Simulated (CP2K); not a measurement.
# NEXAFS of acetylacetylene from linear-response TDDFT, part 2 of 2

Wanted: line positions and strengths at the C K edge of acetylacetylene.

CP2K 2026.2; core excitations of acetylacetylene by linear-response TDDFT with core-valence separation.

So far. Step 2 (Relaxing the start structure): The optimisation converged. Bond lengths (Å): C1–C2 1.214, C2–C3 1.456, C3–C4 1.510, C3–O5 1.230, C–H 1.071 to 1.100.

## (4) GW2X correction, C K edge

Level of this step: core excitations by linear-response TDDFT with core-valence separation, all-electron GAPW, PBEh(45%), GW2X correction of the core level (CP2K).

Changed: GW2X switched on. The orbitals of the earlier run with this functional and basis are copied in, so most of the SCF is skipped.

File run.inp:

```
&GLOBAL
  PROJECT mol
  RUN_TYPE ENERGY
  PRINT_LEVEL LOW
  PREFERRED_DIAG_LIBRARY SCALAPACK
&END GLOBAL
&FORCE_EVAL
  &DFT
    BASIS_SET_FILE_NAME EMSL_BASIS_SETS
    POTENTIAL_FILE_NAME POTENTIAL
    AUTO_BASIS RI_XAS MEDIUM
    CHARGE 0
    &MGRID
      CUTOFF 300
      REL_CUTOFF 50
      NGRIDS 5
    &END MGRID
    &QS
      METHOD GAPW
    &END QS
    &POISSON
      PERIODIC NONE
      PSOLVER WAVELET
    &END POISSON
    &SCF
      SCF_GUESS RESTART
      EPS_SCF 1.0E-07
      MAX_SCF 60
    &END SCF
    &XC
      &XC_FUNCTIONAL
        &HYB_GGA_XC_PBEH
          _BETA 0.45
        &END HYB_GGA_XC_PBEH
      &END XC_FUNCTIONAL
      &HF
        FRACTION 0.45
        &MEMORY
          MAX_MEMORY 4800
        &END MEMORY
      &END HF
    &END XC
    &XAS_TDP
      &DONOR_STATES
        DEFINE_EXCITED BY_INDEX
        ATOM_LIST 1 2 3 4
        STATE_TYPES 1s 1s 1s 1s
        N_SEARCH 5
        LOCALIZE
      &END DONOR_STATES
      TAMM_DANCOFF T
      N_EXCITED 30
      GRID C 150 200
      &KERNEL
        RI_REGION 3
        &XC_FUNCTIONAL
          &HYB_GGA_XC_PBEH
            _BETA 0.45
          &END HYB_GGA_XC_PBEH
        &END XC_FUNCTIONAL
        &EXACT_EXCHANGE
          FRACTION 0.45
        &END EXACT_EXCHANGE
      &END KERNEL
      &GW2X
      &END GW2X
    &END XAS_TDP
    &LOCALIZE
    &END LOCALIZE
  &END DFT
  &SUBSYS
    &CELL
      ABC 14 14 14
      PERIODIC NONE
    &END CELL
    &TOPOLOGY
      &CENTER_COORDINATES
      &END CENTER_COORDINATES
    &END TOPOLOGY
    &COORD
      C     2.203525    0.628041   -0.135310
      C     1.159866    0.040524    0.065650
      C    -0.084940   -0.674445    0.307711
      C    -1.354923    0.028269   -0.108181
      O    -0.071452   -1.790171    0.825086
      H     3.134129    1.129599   -0.305186
      H    -1.440570    0.994698    0.409956
      H    -1.327895    0.247460   -1.185836
      H    -2.217740   -0.603975    0.126109
    &END COORD
    &KIND C
      BASIS_SET aug-cc-pVDZ
      POTENTIAL ALL
    &END KIND
    &KIND O
      BASIS_SET aug-cc-pVDZ
      POTENTIAL ALL
    &END KIND
    &KIND H
      BASIS_SET aug-cc-pVDZ
      POTENTIAL ALL
    &END KIND
  &END SUBSYS
&END FORCE_EVAL
```

Started as:

```console
> OMP_NUM_THREADS=2 cp2k.psmp -i run.inp -o run.out
```

Numbers of over 12 decimals in the logs are rounded to 6 here.

What it wrote:

```text
 [... SCF ...]
 Total energy:                                              -229.741602
 [...]
  # Start of calculations for donor state of type 1s for atom   2 of kind C
    The following localized MO(s) have been associated with the donor state(s)
    based on the overlap with the components of a minimal STO basis:
                                             Spin   MO index     overlap(sum)
                                                1          4          0.98629
    The next best overlap for spin 1 is 0.00000 for MO with index    1
    Mulliken population analysis retricted to the associated MO(s) yields:
                                                  Spin  MO index     charge
                                                     1         4      0.985
    - GW2X correction for donor MO with spin  1 and MO index    4:
                             iteration                convergence (eV)
                                     1                       11.166498
                                     2                        1.981962
                                     3                        0.025774
                                     4                        0.000004
      Final GW2X shift for this donor MO (eV):   5.947754
    Calculations done:
    First singlet XAS excitation energy (eV):                287.138484
    Ionization potentials for XPS (GW2X):                    292.715737
  # Start of calculations for donor state of type 1s for atom   3 of kind C
    The following localized MO(s) have been associated with the donor state(s)
    based on the overlap with the components of a minimal STO basis:
                                             Spin   MO index     overlap(sum)
                                                1          2          0.99042
    The next best overlap for spin 1 is 0.00000 for MO with index    1
    Mulliken population analysis retricted to the associated MO(s) yields:
                                                  Spin  MO index     charge
                                                     1         2      0.990
    - GW2X correction for donor MO with spin  1 and MO index    2:
                             iteration                convergence (eV)
[...]
Final GW2X shift for this donor MO (eV):   6.531452
    Calculations done:
    First singlet XAS excitation energy (eV):                288.590429
    Ionization potentials for XPS (GW2X):                    295.944694
  # Computing the RI 3-center Exchange integrals for batch    2(/   2) of 2 atoms of kind: C
  # Start of calculations for donor state of type 1s for atom   1 of kind C
    The following localized MO(s) have been associated with the donor state(s)
    based on the overlap with the components of a minimal STO basis:
                                             Spin   MO index     overlap(sum)
                                                1          3          0.98393
    The next best overlap for spin 1 is 0.00000 for MO with index    1
    Mulliken population analysis retricted to the associated MO(s) yields:
                                                  Spin  MO index     charge
                                                     1         3      0.983
    - GW2X correction for donor MO with spin  1 and MO index    3:
                             iteration                convergence (eV)
[...]
Final GW2X shift for this donor MO (eV):   6.071574
    Calculations done:
    First singlet XAS excitation energy (eV):                287.071069
    Ionization potentials for XPS (GW2X):                    293.019110
  # Start of calculations for donor state of type 1s for atom   4 of kind C
    The following localized MO(s) have been associated with the donor state(s)
    based on the overlap with the components of a minimal STO basis:
                                             Spin   MO index     overlap(sum)
                                                1          5          0.99062
    The next best overlap for spin 1 is 0.00000 for MO with index    1
    Mulliken population analysis retricted to the associated MO(s) yields:
                                                  Spin  MO index     charge
                                                     1         5      0.990
    - GW2X correction for donor MO with spin  1 and MO index    5:
                             iteration                convergence (eV)
[...]
2                        1.344364
                                     3                        0.009139
      Final GW2X shift for this donor MO (eV):   6.434361
    Calculations done:
    First singlet XAS excitation energy (eV):                288.627512
    Ionization potentials for XPS (GW2X):                    292.832945
  !===========================================================================!
  !     End of TDDFPT driven X-rays absorption spectroscopy calculations      !
  !===========================================================================!
 ENERGY| Total FORCE_EVAL ( QS ) energy [hartree]           -228.602579
```

Run time: 29 s. Hardware: 2 threads of Arm Neoverse V1, shared host; peak memory 1.8 GiB; 49 s of CPU time.

The closing ENERGY line (-228.603 Ha) differs from the SCF total energy (-229.742 Ha); it is printed after the GW2X step and isn't used here.

Against PBEh(45%) in aug-cc-pVDZ, the leading lines move by +6.07 eV (C1, to 287.07), +5.95 eV (C2, to 287.14), +6.53 eV (C3, to 288.59) and +6.43 eV (C4, to 291.29).

```tsv
atom	GW2X shift (eV)	core ionisation energy (eV)	leading line (eV)	term value (eV)
C1	6.07	293.02	287.07	5.95
C2	5.95	292.72	287.14	5.58
C3	6.53	295.94	288.59	7.35
C4	6.43	292.83	291.29	1.54
```

## (5) Another functional, C K edge

Changed: functional from PBEh(45%) to PBEh(60%).

File run.inp:

```
&GLOBAL
  PROJECT mol
  RUN_TYPE ENERGY
  PRINT_LEVEL LOW
  PREFERRED_DIAG_LIBRARY SCALAPACK
&END GLOBAL
&FORCE_EVAL
  &DFT
    BASIS_SET_FILE_NAME EMSL_BASIS_SETS
    POTENTIAL_FILE_NAME POTENTIAL
    AUTO_BASIS RI_XAS MEDIUM
    CHARGE 0
    &MGRID
      CUTOFF 300
      REL_CUTOFF 50
      NGRIDS 5
    &END MGRID
    &QS
      METHOD GAPW
    &END QS
    &POISSON
      PERIODIC NONE
      PSOLVER WAVELET
    &END POISSON
    &SCF
      SCF_GUESS ATOMIC
      EPS_SCF 1.0E-07
      MAX_SCF 60
    &END SCF
    &XC
      &XC_FUNCTIONAL
        &HYB_GGA_XC_PBEH
          _BETA 0.60
        &END HYB_GGA_XC_PBEH
      &END XC_FUNCTIONAL
      &HF
        FRACTION 0.6
        &MEMORY
          MAX_MEMORY 4800
        &END MEMORY
      &END HF
    &END XC
    &XAS_TDP
      &DONOR_STATES
        DEFINE_EXCITED BY_INDEX
        ATOM_LIST 1 2 3 4
        STATE_TYPES 1s 1s 1s 1s
        N_SEARCH 5
        LOCALIZE
      &END DONOR_STATES
      TAMM_DANCOFF T
      N_EXCITED 30
      GRID C 150 200
      &KERNEL
        RI_REGION 3
        &XC_FUNCTIONAL
          &HYB_GGA_XC_PBEH
            _BETA 0.60
          &END HYB_GGA_XC_PBEH
        &END XC_FUNCTIONAL
        &EXACT_EXCHANGE
          FRACTION 0.6
        &END EXACT_EXCHANGE
      &END KERNEL
    &END XAS_TDP
    &LOCALIZE
    &END LOCALIZE
  &END DFT
  &SUBSYS
    &CELL
      ABC 14 14 14
      PERIODIC NONE
    &END CELL
    &TOPOLOGY
      &CENTER_COORDINATES
      &END CENTER_COORDINATES
    &END TOPOLOGY
    &COORD
      C     2.203525    0.628041   -0.135310
      C     1.159866    0.040524    0.065650
      C    -0.084940   -0.674445    0.307711
      C    -1.354923    0.028269   -0.108181
      O    -0.071452   -1.790171    0.825086
      H     3.134129    1.129599   -0.305186
      H    -1.440570    0.994698    0.409956
      H    -1.327895    0.247460   -1.185836
      H    -2.217740   -0.603975    0.126109
    &END COORD
    &KIND C
      BASIS_SET aug-cc-pVDZ
      POTENTIAL ALL
    &END KIND
    &KIND O
      BASIS_SET aug-cc-pVDZ
      POTENTIAL ALL
    &END KIND
    &KIND H
      BASIS_SET aug-cc-pVDZ
      POTENTIAL ALL
    &END KIND
  &END SUBSYS
&END FORCE_EVAL
```

What it wrote:

```text
 [... SCF ...]
 Total energy:                                              -229.752207
 [...]
  # Start of calculations for donor state of type 1s for atom   2 of kind C
    The following localized MO(s) have been associated with the donor state(s)
    based on the overlap with the components of a minimal STO basis:
                                             Spin   MO index     overlap(sum)
                                                1          4          0.98819
[...]
Mulliken population analysis retricted to the associated MO(s) yields:
                                                  Spin  MO index     charge
                                                     1         5      0.992
    Calculations done:
    First singlet XAS excitation energy (eV):                287.261227
  !===========================================================================!
  !     End of TDDFPT driven X-rays absorption spectroscopy calculations      !
  !===========================================================================!
 ENERGY| Total FORCE_EVAL ( QS ) energy [hartree]           -229.752207
```

It took 87 s on 2 threads; peak memory 1.8 GiB.

Against PBEh(45%) in aug-cc-pVDZ, the leading lines move by +4.09 eV (C1, to 285.09), +4.34 eV (C2, to 285.53), +3.73 eV (C3, to 285.79) and +4.51 eV (C4, to 289.37); the strength of C1's goes from 0.0471 to 0.0567. The next line of C1 over the strength cut lies 1.36 eV higher, against 1.44.

## (6) Another basis, C K edge

Changed: basis from aug-cc-pVDZ to aug-pc-1.

File run.inp:

```
&GLOBAL
  PROJECT mol
  RUN_TYPE ENERGY
  PRINT_LEVEL LOW
  PREFERRED_DIAG_LIBRARY SCALAPACK
&END GLOBAL
&FORCE_EVAL
  &DFT
    BASIS_SET_FILE_NAME EMSL_BASIS_SETS
    POTENTIAL_FILE_NAME POTENTIAL
    AUTO_BASIS RI_XAS MEDIUM
    CHARGE 0
    &MGRID
      CUTOFF 300
      REL_CUTOFF 50
      NGRIDS 5
    &END MGRID
    &QS
      METHOD GAPW
    &END QS
    &POISSON
      PERIODIC NONE
      PSOLVER WAVELET
    &END POISSON
    &SCF
      SCF_GUESS ATOMIC
      EPS_SCF 1.0E-07
      MAX_SCF 60
    &END SCF
    &XC
      &XC_FUNCTIONAL
        &HYB_GGA_XC_PBEH
          _BETA 0.45
        &END HYB_GGA_XC_PBEH
      &END XC_FUNCTIONAL
      &HF
        FRACTION 0.45
        &MEMORY
          MAX_MEMORY 4800
        &END MEMORY
      &END HF
    &END XC
    &XAS_TDP
      &DONOR_STATES
        DEFINE_EXCITED BY_INDEX
        ATOM_LIST 1 2 3 4
        STATE_TYPES 1s 1s 1s 1s
        N_SEARCH 5
        LOCALIZE
      &END DONOR_STATES
      TAMM_DANCOFF T
      N_EXCITED 30
      GRID C 150 200
      &KERNEL
        RI_REGION 3
        &XC_FUNCTIONAL
          &HYB_GGA_XC_PBEH
            _BETA 0.45
          &END HYB_GGA_XC_PBEH
        &END XC_FUNCTIONAL
        &EXACT_EXCHANGE
          FRACTION 0.45
        &END EXACT_EXCHANGE
      &END KERNEL
    &END XAS_TDP
    &LOCALIZE
    &END LOCALIZE
  &END DFT
  &SUBSYS
    &CELL
      ABC 14 14 14
      PERIODIC NONE
    &END CELL
    &TOPOLOGY
      &CENTER_COORDINATES
      &END CENTER_COORDINATES
    &END TOPOLOGY
    &COORD
      C     2.203525    0.628041   -0.135310
      C     1.159866    0.040524    0.065650
      C    -0.084940   -0.674445    0.307711
      C    -1.354923    0.028269   -0.108181
      O    -0.071452   -1.790171    0.825086
      H     3.134129    1.129599   -0.305186
      H    -1.440570    0.994698    0.409956
      H    -1.327895    0.247460   -1.185836
      H    -2.217740   -0.603975    0.126109
    &END COORD
    &KIND C
      BASIS_SET aug-pc-1
      POTENTIAL ALL
    &END KIND
    &KIND O
      BASIS_SET aug-pc-1
      POTENTIAL ALL
    &END KIND
    &KIND H
      BASIS_SET aug-pc-1
      POTENTIAL ALL
    &END KIND
  &END SUBSYS
&END FORCE_EVAL
```

What it wrote:

```text
 [... SCF ...]
 Total energy:                                              -229.677516
 [...]
  # Start of calculations for donor state of type 1s for atom   2 of kind C
    The following localized MO(s) have been associated with the donor state(s)
    based on the overlap with the components of a minimal STO basis:
                                             Spin   MO index     overlap(sum)
                                                1          4          0.99047
[...]
Mulliken population analysis retricted to the associated MO(s) yields:
                                                  Spin  MO index     charge
                                                     1         5      0.995
    Calculations done:
    First singlet XAS excitation energy (eV):                281.918215
  !===========================================================================!
  !     End of TDDFPT driven X-rays absorption spectroscopy calculations      !
  !===========================================================================!
 ENERGY| Total FORCE_EVAL ( QS ) energy [hartree]           -229.677516
```

Elapsed: 92 s, on 2 threads; peak memory 1.8 GiB; 2.6 min of CPU time.

Against PBEh(45%) in aug-cc-pVDZ, the leading lines move by -0.27 eV (C1, to 280.73), -0.28 eV (C2, to 280.91), -0.28 eV (C3, to 281.78) and -0.27 eV (C4, to 284.59); the strength of C1's goes from 0.0471 to 0.0490.

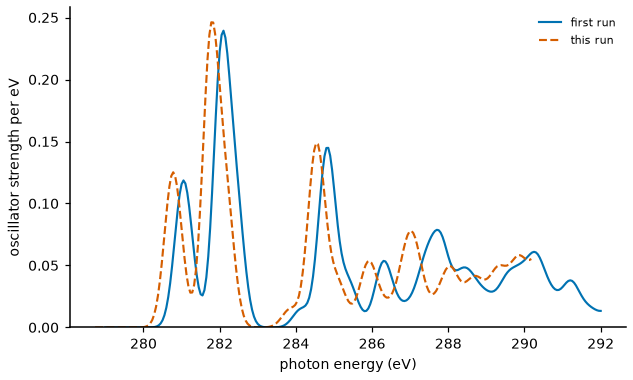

This run beside the first.

## (7) Another input, C K edge

In this try the input is made faulty on purpose, to show what that does.

File run.inp:

```
&GLOBAL
  PROJECT mol
  RUN_TYPE ENERGY
  PRINT_LEVEL LOW
  PREFERRED_DIAG_LIBRARY SCALAPACK
&END GLOBAL
&FORCE_EVAL
  &DFT
    BASIS_SET_FILE_NAME EMSL_BASIS_SETS
    POTENTIAL_FILE_NAME POTENTIAL
    AUTO_BASIS RI_XAS MEDIUM
    CHARGE 0
    &MGRID
      CUTOFF 300
      REL_CUTOFF 50
      NGRIDS 5
    &END MGRID
    &QS
      METHOD GAPW
    &END QS
    &POISSON
      PERIODIC NONE
      PSOLVER WAVELET
    &END POISSON
    &SCF
      SCF_GUESS ATOMIC
      EPS_SCF 1.0E-07
      MAX_SCF 60
    &END SCF
    &XC
      &XC_FUNCTIONAL
        &HYB_GGA_XC_PBEH
          _BETA 0.45
        &END HYB_GGA_XC_PBEH
      &END XC_FUNCTIONAL
      &HF
        FRACTION 0.45
        &MEMORY
          MAX_MEMORY 4800
        &END MEMORY
      &END HF
    &END XC
    &XAS_TDP
      &DONOR_STATES
        DEFINE_EXCITED BY_INDEX
        ATOM_LIST 1 2 3 4
        STATE_TYPES 1s 1s 1s 1s
        N_SEARCH 5
        LOCALIZE
      &END DONOR_STATES
      TAMM_DANCOFF T
      N_EXCITED 30
      GRID C 150 200
      &KERNEL
        RI_REGION 3
        &XC_FUNCTIONAL
          &HYB_GGA_XC_PBEH
            _BETA 0.45
          &END HYB_GGA_XC_PBEH
        &END XC_FUNCTIONAL
        &EXACT_EXCHANGE
          FRACTION 0.45
        &END EXACT_EXCHANGE
      &END KERNEL
    &END XAS_TDP
    &LOCALIZE
    &END LOCALIZE
  &END DFT
  &SUBSYS
    &CELL
      ABC 14 14 14
      PERIODIC NONE
    &END CELL
    &TOPOLOGY
      &CENTER_COORDINATES
      &END CENTER_COORDINATES
    &END TOPOLOGY
    &COORD
      C     2.203525    0.628041   -0.135310
      C     1.159866    0.040524    0.065650
      C    -0.084940   -0.674445    0.307711
      C    -1.354923    0.028269   -0.108181
      O    -0.071452   -1.790171    0.825086
      H     3.134129    1.129599   -0.305186
      H    -1.440570    0.994698    0.409956
      H    -1.327895    0.247460   -1.185836
      H    -2.217740   -0.603975    0.126109
    &END COORD
    &KIND C
      BASIS_SET 3-21G*
      POTENTIAL ALL
    &END KIND
    &KIND O
      BASIS_SET 3-21G*
      POTENTIAL ALL
    &END KIND
    &KIND H
      BASIS_SET 3-21G*
      POTENTIAL ALL
    &END KIND
  &END SUBSYS
&END FORCE_EVAL
```

What it wrote:

```text
 [... SCF ...]
 Total energy:                                              -228.444000
 [...]
  # Start of calculations for donor state of type 1s for atom   2 of kind C
    The following localized MO(s) have been associated with the donor state(s)
    based on the overlap with the components of a minimal STO basis:
                                             Spin   MO index     overlap(sum)
                                                1          4          0.98975
[...]
Mulliken population analysis retricted to the associated MO(s) yields:
                                                  Spin  MO index     charge
                                                     1         5      0.992
    Calculations done:
    First singlet XAS excitation energy (eV):                280.942722
  !===========================================================================!
  !     End of TDDFPT driven X-rays absorption spectroscopy calculations      !
  !===========================================================================!
 ENERGY| Total FORCE_EVAL ( QS ) energy [hartree]           -228.444000
```

Elapsed: 49 s, on 2 threads; peak memory 1.5 GiB.

The input has a fault: the basis is far too small. Against PBEh(45%) in aug-cc-pVDZ, the leading lines move by -1.25 eV (C1, to 279.75), -1.11 eV (C2, to 280.08), -1.18 eV (C3, to 280.88) and -0.58 eV (C4, to 284.28). The next line of C1 over the strength cut lies 1.34 eV higher, against 1.44.

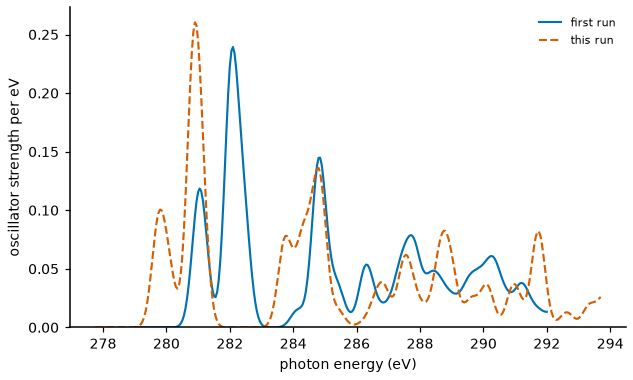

This run beside the first.

## (8) The C K edge level by level

```tsv
level	exact exchange (%)	C1 (eV)	C2 (eV)	C3 (eV)	C4 (eV)
PBEh(45%)	45	281.00	281.19	282.06	284.86*
PBEh(60%)	60	285.09	285.53	285.79	289.37*
PBEh(45%) + GW2X	45	287.07	287.14	288.59	291.29*
```

Leading lines; a star marks one with a weaker line over the strength cut below it.

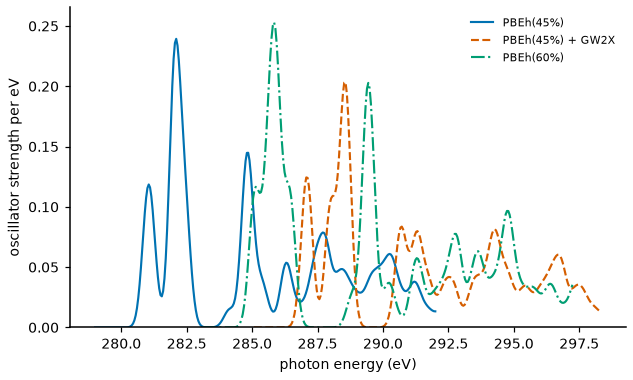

The spectrum at each level.

## (9) Summary of results

| Property | Result |
| --- | --- |
| C 1s ionisation energy, PBEh(45%) + GW2X | C1 293.02, C2 292.72, C3 295.94 and C4 292.83 eV |
| C K edge, leading lines, PBEh(45%) + GW2X | C1 287.07 eV, C2 287.14 eV, C3 288.59 eV and C4 291.29 eV |

At the C K edge the leading line of C1 moves from 281.0 eV (PBEh(45%)) to 285.1 eV (PBEh(60%)); with GW2X it lies at 287.1 eV (PBEh(45%)). At PBEh(45%) + GW2X the leading lines run from C1 (bonded to C and H) to C4 (bonded to C and 3 H) over 4.22 eV. Lines are vertical, at one geometry, with no vibrational structure. GW2X ionisation energies and lines can be off by 1 to 2 eV either way, and a good line position may hide errors that cancel. These values hold no scalar relativity, about 0.1 eV for C 1s. Rydberg lines, and the discretised continuum above threshold, depend on the basis and the box.

[Banner, clock and machine lines of the logs are left out without a mark of their own.]

[Logs are printed without paths, hosts, clocks, repeated set-up lines and the standing remarks that a program may print on its own settings, such as how far it seeks lower states.]

[Hosts, paths, dates, database ids (printed as entryN), source tags and the programs' standing remarks are cut or masked in the printed files.]
